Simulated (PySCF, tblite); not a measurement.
# C5H9AsO2: geometry, infrared bands, NMR shifts, spin-spin couplings, electronic excitations and core binding energies, part 2 of 3

tblite 0.8.0 and PySCF 2.14.0. Atoms count from 0. Earlier steps stand in the parts before.

**6. J couplings: B3LYP/pcSseg-1+pcJ-1**

Job settings and geometry (Å):

```
{"job": {"kind": "j", "xc": "B3LYP", "basis": "pcJ-1"}, "charge": 0, "multiplicity": 1}
O      2.681488    -1.001098     0.798094
C      2.654045    -0.525665    -0.301024
O      1.623486     0.105361    -0.855507
C      0.437475     0.247904    -0.060666
C     -0.453523    -0.983861    -0.175040
C     -1.781432    -0.684309     0.511751
As    -2.151994     1.270007     0.243113
C     -0.342937     1.451474    -0.546400
H      3.499924    -0.542148    -1.020247
H      0.743573     0.381199     0.990035
H     -0.608121    -1.184205    -1.249145
H      0.046023    -1.865317     0.255518
H     -2.607554    -1.277573     0.096564
H     -1.738335    -0.884005     1.591512
H     -1.701433     1.676887     1.645892
H      0.122446     2.407942    -0.270883
H     -0.438662     1.419532    -1.642965
```

Level: B3LYP/pcJ-1 As:pcSseg-1 indirect spin-spin coupling, non-relativistic, gas phase.

What it wrote:

```text
coarse grid: 65840 points
cycle   1  E = -2581.9099757796  dE =  2.712e-01  |g| = 1.211e+00  |ddm| = 3.544e+00
cycle   2  E = -2581.4518614905  dE =  4.581e-01  |g| = 1.917e+00  |ddm| = 1.783e+00
cycle   3  E = -2582.0659416667  dE = -6.141e-01  |g| = 4.611e-01  |ddm| = 1.419e+00
cycle   4  E = -2582.0974791430  dE = -3.154e-02  |g| = 1.839e-01  |ddm| = 3.506e-01
cycle   5  E = -2582.1029854149  dE = -5.506e-03  |g| = 4.253e-02  |ddm| = 1.315e-01
cycle   6  E = -2582.1032619406  dE = -2.765e-04  |g| = 9.597e-03  |ddm| = 2.859e-02
cycle   7  E = -2582.1032776468  dE = -1.571e-05  |g| = 2.705e-03  |ddm| = 9.858e-03
cycle   8  E = -2582.1032793861  dE = -1.739e-06  |g| = 8.242e-04  |ddm| = 3.011e-03
final grid: 139880 points
cycle   9  E = -2582.1032022271  dE =  1.031e-07  |g| = 1.325e-03  |ddm| = 3.661e-03
cycle  10  E = -2582.1032014198  dE =  8.074e-07  |g| = 2.337e-03  |ddm| = 2.760e-03
cycle  11  E = -2582.1032026156  dE = -1.196e-06  |g| = 3.303e-04  |ddm| = 1.766e-03
cycle  12  E = -2582.1032026357  dE = -2.011e-08  |g| = 3.603e-05  |ddm| = 2.208e-04
cycle  13  E = -2582.1032026359  dE = -2.510e-10  |g| = 8.731e-06  |ddm| = 3.678e-05
converged SCF energy = -2582.1032026359

Indirect spin-spin couplings (Hz)
  i      j    bonds     total        FC       PSO       DSO        SD
  0 O    1 C    1     30.129    16.572    13.645    -0.089         -
  0 O    3 C    3     -1.653    -2.019     0.388    -0.023         -
  0 O    8 H    2     -9.329   -10.873     1.139     0.405         -
  0 O    9 H    4      0.186    -0.042     0.481    -0.253         -
  0 O   11 H    5     -0.204    -0.129     0.120    -0.196         -
  0 O   16 H    5     -0.240    -0.309    -0.085     0.155         -
  1 C    2 O    1     39.913    32.269     7.807    -0.162         -
  1 C    3 C    2     -2.777    -2.508    -0.285     0.015         -
  1 C    4 C    3      0.203     0.178     0.013     0.011         -
  1 C    5 C    4     -0.176    -0.184     0.045    -0.038         -
  1 C    7 C    3      3.099     3.043     0.100    -0.044         -
  1 C    8 H    1    230.949   230.501    -0.824     1.272         -
  1 C    9 H    3      3.652     3.998    -0.542     0.197         -
  1 C   15 H    4     -0.210    -0.238     0.152    -0.124         -
  1 C   16 H    4     -0.272    -0.314     0.270    -0.228         -
  2 O    3 C    1     24.079    24.685    -0.424    -0.182         -
  2 O    4 C    2     -2.405    -2.686     0.316    -0.035         -
  2 O    5 C    3     -2.200    -2.330     0.111     0.019         -
  2 O    7 C    2     -7.261    -7.419     0.213    -0.054         -
  2 O    8 H    2    -43.787   -44.616     0.762     0.067         -
  2 O    9 H    2     -2.032    -1.449    -0.554    -0.029         -
  2 O   10 H    3     -1.677    -1.549     0.025    -0.153         -
  2 O   11 H    3      0.079     0.144    -0.022    -0.043         -
  2 O   14 H    4      0.295     0.256    -0.056     0.094         -
  2 O   15 H    3     -0.208    -0.122    -0.009    -0.077         -
  2 O   16 H    3     -2.741    -2.601     0.062    -0.201         -
  3 C    4 C    1     40.238    40.896    -1.002     0.343         -
  3 C    5 C    2      7.216     7.277    -0.181     0.121         -
  3 C    7 C    1     39.278    40.123    -1.217     0.372         -
  3 C    8 H    3      5.054     5.092     0.454    -0.493         -
  3 C    9 H    1    153.809   152.754    -0.496     1.551         -
  3 C   10 H    2     -6.700    -6.740    -0.217     0.258         -
  3 C   11 H    2     -3.166    -3.176    -0.184     0.193         -
  3 C   12 H    3     10.315    10.254     0.313    -0.251         -
  3 C   13 H    3     -0.258    -0.327    -0.079     0.148         -
  3 C   14 H    3      0.810     0.770    -0.187     0.227         -
  3 C   15 H    2     -3.272    -3.287    -0.171     0.186         -
  3 C   16 H    2     -5.706    -5.777    -0.175     0.247         -
  4 C    5 C    1     35.362    35.644    -0.586     0.304         -
  4 C    7 C    2      4.681     4.869    -0.284     0.097         -
  4 C    9 H    2     -1.509    -1.576    -0.128     0.195         -
  4 C   10 H    1    132.441   130.563     0.718     1.160         -
  4 C   11 H    1    141.412   139.709     0.605     1.099         -
  4 C   12 H    2     -1.852    -2.004     0.097     0.055         -
  4 C   13 H    2     -3.144    -3.270     0.046     0.079         -
  4 C   14 H    3      0.169     0.310     0.073    -0.213         -
  4 C   15 H    3      9.907     9.900     0.359    -0.352         -
  4 C   16 H    3      1.556     1.503    -0.108     0.162         -
  5 C    7 C    2      0.597     0.540     0.021     0.037         -
  5 C    8 H    5      0.910     0.887     0.265    -0.243         -
  5 C    9 H    3      1.193     1.030    -0.105     0.268         -
  5 C   10 H    2     -4.099    -4.255     0.019     0.137         -
  5 C   11 H    2     -1.829    -2.047     0.143     0.075         -
  5 C   12 H    1    146.777   144.718     0.891     1.168         -
  5 C   13 H    1    143.151   141.050     0.898     1.203         -
  5 C   14 H    2     -1.320    -1.291     0.017    -0.045         -
  5 C   15 H    3      4.606     4.746     0.301    -0.442         -
  5 C   16 H    3     -0.337    -0.322     0.115    -0.131         -
  7 C    9 H    2     -0.494    -0.590    -0.156     0.251         -
  7 C   10 H    3      3.154     3.027    -0.131     0.258         -
  7 C   11 H    3     11.497    11.443     0.365    -0.311         -
  7 C   12 H    3      1.577     1.698     0.234    -0.355         -
  7 C   13 H    3      0.267     0.319     0.216    -0.268         -
  7 C   14 H    2     -1.453    -1.378    -0.067    -0.007         -
  7 C   15 H    1    147.378   145.289     0.800     1.289         -
  7 C   16 H    1    141.260   139.103     0.812     1.345         -
  8 H    9 H    4     -1.285    -1.210     1.712    -1.788         -
  8 H   10 H    5      0.263     0.244     0.690    -0.671         -
  8 H   16 H    5      0.584     0.487     0.719    -0.623         -
  9 H   10 H    3     12.745    12.571     2.350    -2.176         -
  9 H   11 H    3      6.150     5.901    -0.432     0.681         -
  9 H   12 H    4     -0.555    -0.580     1.456    -1.431         -
  9 H   13 H    4      0.202    -0.205    -1.053     1.460         -
  9 H   14 H    4      0.677    -0.268    -1.412     2.357         -
  9 H   15 H    3      7.195     6.731    -0.388     0.852         -
  9 H   16 H    3     13.258    13.030     2.333    -2.105         -
 10 H   11 H    2    -13.378   -13.851     1.798    -1.324         -
 10 H   12 H    3     10.626    10.212    -0.363     0.776         -
 10 H   13 H    3     15.290    15.053     2.338    -2.101         -
 10 H   14 H    4     -1.452    -0.405     1.240    -2.287         -
 10 H   15 H    4     -0.234    -0.271     1.506    -1.468         -
 10 H   16 H    4      0.314    -0.167    -1.382     1.863         -
 11 H   12 H    3      1.102     0.852     0.888    -0.639         -
 11 H   13 H    3      9.604     9.254    -0.311     0.662         -
 11 H   14 H    4     -0.392    -0.230     0.737    -0.899         -
 11 H   15 H    4      1.606     1.605     1.700    -1.699         -
 11 H   16 H    4     -0.227    -0.311     1.435    -1.351         -
 12 H   13 H    2    -13.266   -14.305     2.356    -1.316         -
 12 H   14 H    3      6.444     7.727     1.288    -2.571         -
 12 H   15 H    4     -1.174    -0.475     1.567    -2.266         -
 12 H   16 H    4     -0.394    -0.136     0.569    -0.827         -
 13 H   14 H    3     13.390    12.456    -0.977     1.911         -
 13 H   15 H    4     -0.402     0.066     1.025    -1.493         -
 13 H   16 H    4     -0.922    -0.449     1.490    -1.963         -
 14 H   15 H    3      6.444     5.923    -0.492     1.013         -
 14 H   16 H    3     13.764    15.383     1.555    -3.174         -
 15 H   16 H    2    -12.960   -14.052     2.147    -1.056         -
```

It took 3.7 min on 1 thread of Arm Neoverse N1, shared host; peak memory 1.6 GiB.

Couplings of 1 Hz or more, nine at most for each number of bonds (isotopes 13C, 1H, 17O):

```csv
pair,bonds,J (Hz),Fermi contact (Hz),dihedral (°)
C1–H8,1,230.9,230.5,–
C3–H9,1,153.8,152.8,–
C7–H15,1,147.4,145.3,–
C5–H12,1,146.8,144.7,–
C5–H13,1,143.2,141.1,–
C4–H11,1,141.4,139.7,–
C7–H16,1,141.3,139.1,–
C4–H10,1,132.4,130.6,–
C3–C4,1,40.2,40.9,–
O2–H8,2,-43.8,-44.6,–
H10–H11,2,-13.4,-13.9,–
H12–H13,2,-13.3,-14.3,–
H15–H16,2,-13.0,-14.1,–
O0–H8,2,-9.3,-10.9,–
O2–C7,2,-7.3,-7.4,–
C3–C5,2,7.2,7.3,–
C3–H10,2,-6.7,-6.7,–
C3–H16,2,-5.7,-5.8,–
H10–H13,3,15.3,15.1,157
H14–H16,3,13.8,15.4,-168
H13–H14,3,13.4,12.5,20
H9–H16,3,13.3,13.0,167
H9–H10,3,12.7,12.6,-171
C7–H11,3,11.5,11.4,-175
H10–H12,3,10.6,10.2,36
C3–H12,3,10.3,10.3,153
C4–H15,3,9.9,9.9,166
H11–H15,4,1.6,1.6,–
H10–H14,4,-1.5,-0.4,–
H8–H9,4,-1.3,-1.2,–
H12–H15,4,-1.2,-0.5,–
```

The spin-dipole term was not solved, so all couplings lack that part.

The response was solved for the nuclei of C, H alone, so couplings that need other nuclei can be missing.

Quadrupole couplings from the field gradients of the same density:

```csv
atom,isotope,eQq/h (MHz),η
As6,75As,-201.8,0.13
O0,17O,9.639,0.27
O2,17O,-9.566,0.31
```

Joined with the shifts from before (PBE0/pcSseg-1, unscaled), the couplings predict the line list below for 400 MHz. Couplings to quadrupolar nuclei are left out.

¹H NMR δ 7.86 (d, J = 1.3 Hz, 1H), 4.86 (m, 1H), 3.45 (ttd, J = 13.6, 6.4, 1.5 Hz, 1H), 2.46 (m, 1H), 1.85 (m, 1H), 1.79 (dtd, J = 15.3, 13.3, 9.6 Hz, 1H), 1.53 (q, J = 13.3 Hz, 1H), 1.50 (m, 1H), 1.14 (m, 1H).

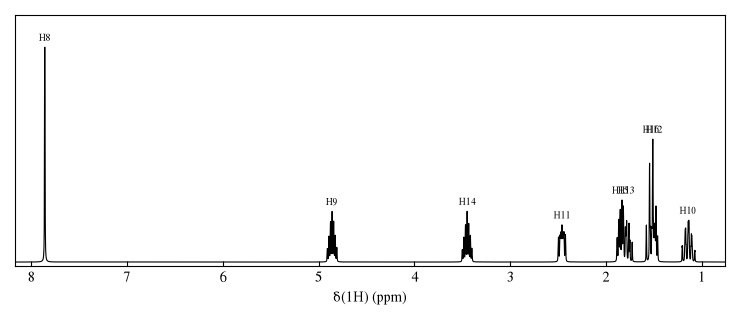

Simulated proton spectrum at 400 MHz, by exact diagonalisation of each spin system; lines 1.2 Hz wide, exchangeable protons uncoupled.

**7. Ultraviolet spectrum: PBE0/def2-SVPD**

The job, as its differences from that of step 6:

```diff
@@ -1,2 +1,2 @@
-{"job": {"kind": "j", "xc": "B3LYP", "basis": "pcJ-1"}, "charge": 0, "multiplicity": 1}
+{"job": {"kind": "uv", "xc": "PBE0", "basis": "def2-SVPD", "ip": true}, "charge": 0, "multiplicity": 1}
 O      2.681488    -1.001098     0.798094
```

Method: TDDFT PBE0/def2-SVPD, vertical, gas phase, core orbitals frozen in the response.

What it wrote:

```text
coarse grid: 65840 points
cycle   1  E = -2580.9645380228  dE =  3.671e-01  |g| = 8.600e-01  |ddm| = 6.443e+00
cycle   2  E = -2580.6398211886  dE =  3.247e-01  |g| = 1.555e+00  |ddm| = 2.304e+00
cycle   3  E = -2581.0970683174  dE = -4.572e-01  |g| = 2.603e-01  |ddm| = 1.575e+00
cycle   4  E = -2581.1088390632  dE = -1.177e-02  |g| = 8.666e-02  |ddm| = 3.075e-01
cycle   5  E = -2581.1102070157  dE = -1.368e-03  |g| = 1.832e-02  |ddm| = 1.020e-01
cycle   6  E = -2581.1102696781  dE = -6.266e-05  |g| = 5.631e-03  |ddm| = 3.375e-02
cycle   7  E = -2581.1102771688  dE = -7.491e-06  |g| = 1.233e-03  |ddm| = 1.046e-02
final grid: 139880 points
cycle   8  E = -2581.1102665779  dE =  3.875e-07  |g| = 2.030e-03  |ddm| = 1.843e-02
cycle   9  E = -2581.1102644518  dE =  2.126e-06  |g| = 3.790e-03  |ddm| = 6.542e-03
cycle  10  E = -2581.1102675122  dE = -3.060e-06  |g| = 4.367e-04  |ddm| = 3.855e-03
cycle  11  E = -2581.1102675565  dE = -4.425e-08  |g| = 4.551e-05  |ddm| = 5.752e-04
cycle  12  E = -2581.1102675569  dE = -3.815e-10  |g| = 9.574e-06  |ddm| = 9.335e-05
converged SCF energy = -2581.1102675569

Static polarisability (au): isotropic 95.320, principal 80.613 90.450 114.898

Singlet excitations
state   eV       nm        f      main configurations
  1   5.8834    210.7   0.00474   H-1->L 0.77, H-2->L 0.08
  2   6.1251    202.4   0.04726   H->L+1 0.95
  3   6.1883    200.4   0.05550   H->L 0.48, H->L+2 0.45
  4   6.4398    192.5   0.01266   H->L+2 0.52, H->L 0.44
  5   7.1005    174.6   0.14924   H->L+4 0.93
  6   7.3264    169.2   0.01841   H->L+3 0.74, H->L+5 0.21
  7   7.4629    166.1   0.00521   H-1->L+1 0.59, H-2->L+1 0.15, H-2->L 0.08
  8   7.6229    162.6   0.16472   H-2->L 0.52, H->L+5 0.12, H-2->L+1 0.10
  9   7.6879    161.3   0.00267   H-1->L+2 0.31, H->L+5 0.23, H-2->L 0.12
 10   7.7472    160.0   0.05758   H->L+5 0.31, H-1->L+1 0.17, H-1->L+2 0.15

Triplet excitations (Tamm-Dancoff, eV): 5.1272 5.2665 5.3020 5.9280
Vertical ionisation energy (delta-SCF) = 9.1532 eV
```

Wall time 6.6 min (1 thread of Arm Neoverse N1, shared host); peak memory 1.2 GiB.

The orbitals next to the gap, with their largest atomic shares:

```csv
orbital,eV,atoms
HOMO−3,-9.21,"C7 17 %, As6 15 %, C5 13 %"
HOMO−2,-8.75,"O0 22 %, O2 21 %, C5 12 %"
HOMO−1,-8.35,"O0 56 %, C1 11 %, O2 10 %"
HOMO,-7.18,"As6 61 %, C5 11 %, C7 9 %"
LUMO,-0.11,"C1 36 %, O0 28 %, O2 16 %"
LUMO+1,0.10,"As6 37 %, H14 14 %, C7 11 %"
LUMO+2,0.23,"As6 36 %, C5 14 %, H14 9 %"
```

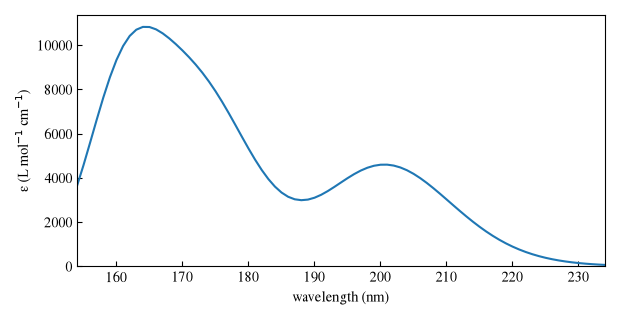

Absorption spectrum: each of the 10 states is a Gaussian band of 0.4 eV half-width at 1/e. Beyond the last state computed it falls off for lack of states.

Ground-state properties from the same run:

```csv
property,computed
dipole moment (D),1.35
polarisability (Å³),14.13
HOMO–LUMO gap (eV),7.07
−ε(HOMO) (eV),7.18
```

**8. Shielding tensors: mPW1PW91/pcSseg-1**

The job, as its differences from that of step 7:

```diff
@@ -1,2 +1,2 @@
-{"job": {"kind": "uv", "xc": "PBE0", "basis": "def2-SVPD", "ip": true}, "charge": 0, "multiplicity": 1}
+{"job": {"kind": "nmr", "xc": "mPW1PW91", "basis": "pcSseg-1", "pop": false}, "charge": 0, "multiplicity": 1}
 O      2.681488    -1.001098     0.798094
```

Method: GIAO mPW1PW91/pcSseg-1 NMR shielding, non-relativistic, gas phase.

What it wrote:

```text
coarse grid: 65840 points
cycle   1  E = -2581.9328152356  dE =  3.415e-01  |g| = 1.115e+00  |ddm| = 3.811e+00
cycle   2  E = -2581.6019354237  dE =  3.309e-01  |g| = 1.672e+00  |ddm| = 1.555e+00
cycle   3  E = -2582.0744489239  dE = -4.725e-01  |g| = 3.831e-01  |ddm| = 1.203e+00
cycle   4  E = -2582.0970215352  dE = -2.257e-02  |g| = 1.450e-01  |ddm| = 2.964e-01
cycle   5  E = -2582.1005354679  dE = -3.514e-03  |g| = 3.057e-02  |ddm| = 1.045e-01
cycle   6  E = -2582.1006791324  dE = -1.437e-04  |g| = 7.037e-03  |ddm| = 2.125e-02
cycle   7  E = -2582.1006875969  dE = -8.465e-06  |g| = 1.929e-03  |ddm| = 7.350e-03
final grid: 139880 points
cycle   8  E = -2582.1006490228  dE =  9.711e-07  |g| = 2.985e-03  |ddm| = 4.770e-03
cycle   9  E = -2582.1006454876  dE =  3.535e-06  |g| = 5.172e-03  |ddm| = 6.227e-03
cycle  10  E = -2582.1006509787  dE = -5.491e-06  |g| = 6.857e-04  |ddm| = 3.668e-03
cycle  11  E = -2582.1006510775  dE = -9.873e-08  |g| = 8.104e-05  |ddm| = 5.343e-04
cycle  12  E = -2582.1006510786  dE = -1.170e-09  |g| = 1.731e-05  |ddm| = 7.605e-05
cycle  13  E = -2582.1006510787  dE = -6.457e-11  |g| = 4.120e-06  |ddm| = 1.414e-05
converged SCF energy = -2582.1006510787

GIAO shielding tensors (ppm)
atom      isotropic    diamagn.    paramagn.     s11        s22        s33       span
  0 O     -111.745     402.913    -514.659   -395.156   -237.384    297.303    692.459
  1 C       19.146     245.447    -226.301    -83.455     67.329     73.563    157.018
  2 O       89.896     400.404    -310.508    -80.944    169.985    180.647    261.591
  3 C      106.020     248.456    -142.436     57.858    110.192    150.009     92.151
  4 C      149.098     249.226    -100.128    118.315    158.342    170.637     52.322
  5 C      169.709     247.462     -77.753    143.482    175.459    190.186     46.704
  6 As    1527.869    2873.852   -1345.984   1304.073   1594.599   1684.934    380.861
  7 C      156.033     246.681     -90.648    130.577    157.408    180.114     49.537
  8 H       23.463      25.191      -1.727     18.844     23.250     28.297      9.453
  9 H       26.461      34.083      -7.621     22.688     25.847     30.849      8.162
 10 H       30.165      31.696      -1.531     25.710     28.742     36.044     10.335
 11 H       28.866      31.629      -2.762     23.397     28.212     34.989     11.592
 12 H       29.822      29.024       0.798     23.972     27.521     37.973     14.001
 13 H       29.534      29.978      -0.445     24.088     26.874     37.639     13.551
 14 H       27.890      29.354      -1.464     22.235     22.990     38.446     16.211
 15 H       29.470      29.669      -0.199     24.289     27.081     37.039     12.750
 16 H       29.781      29.989      -0.208     24.281     28.227     36.836     12.555
```

It took 65 s on 1 thread of Arm Neoverse N1, shared host; peak memory 1.1 GiB.

This run: δ C1 164.4, C3 77.5, C4 34.4, C7 27.5, H8 7.85, H9 4.86 ppm.

(Part 2 of 3 ends here.)
